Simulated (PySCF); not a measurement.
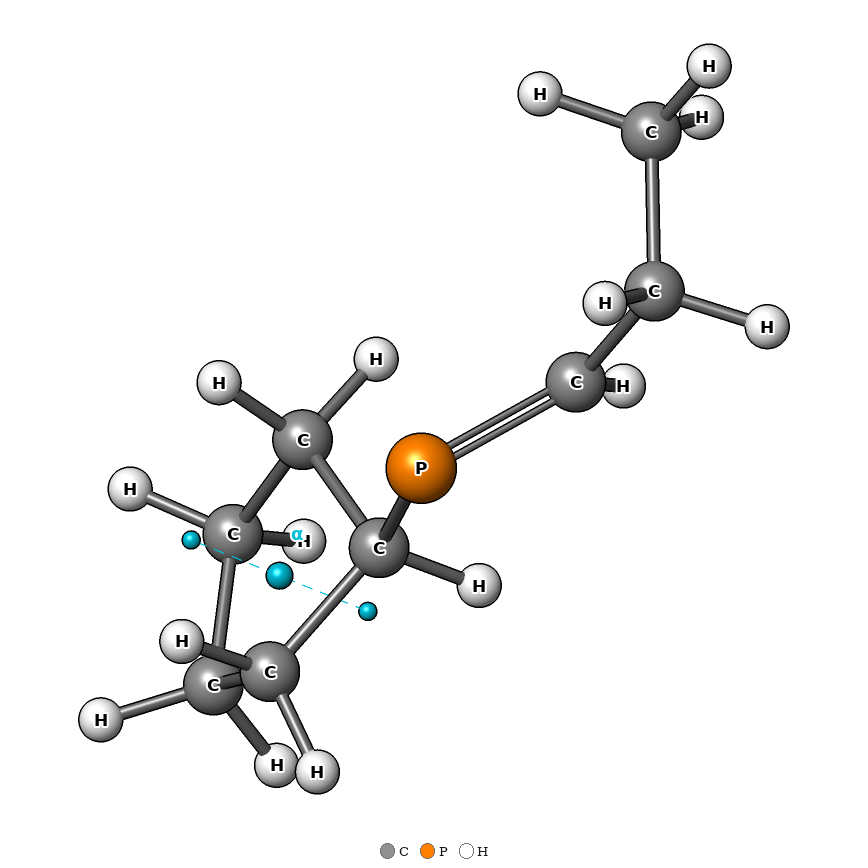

The small points mark where nucleus-independent chemical shifts (NICS) were computed: at the centre of each lettered ring and 1 Å above and below it. Computed geometry: GFN2-xTB optimisation. No frequency run is at hand to confirm it as a minimum. Properties computed with GIAO PBE0/pcSseg-1 NMR shielding, non-relativistic, gas phase (PySCF 2.14.0).

Give NICS(0), NICS(1) and the out-of-plane component NICS(1)zz for each ring (means of the two sides).

```csv
ring,members,NICS(0),NICS(1),NICS(1)zz
α,C5,−5.8,−4.2,−4.1
```

Values in ppm.

> What do the values say about the ring currents?

Ring α: weak, as in a non-aromatic ring. NICS is one index among several.

The geometry is semi-empirical. Around P such bond lengths and angles can be off by a tenth of an ångström or more and by several degrees, and values that hang on the shape move with them.

Run time: the PBE0/pcSseg-1 NMR shielding run behind this (24 atoms in its input) took 2.7 min of wall time on one thread (processor not recorded).
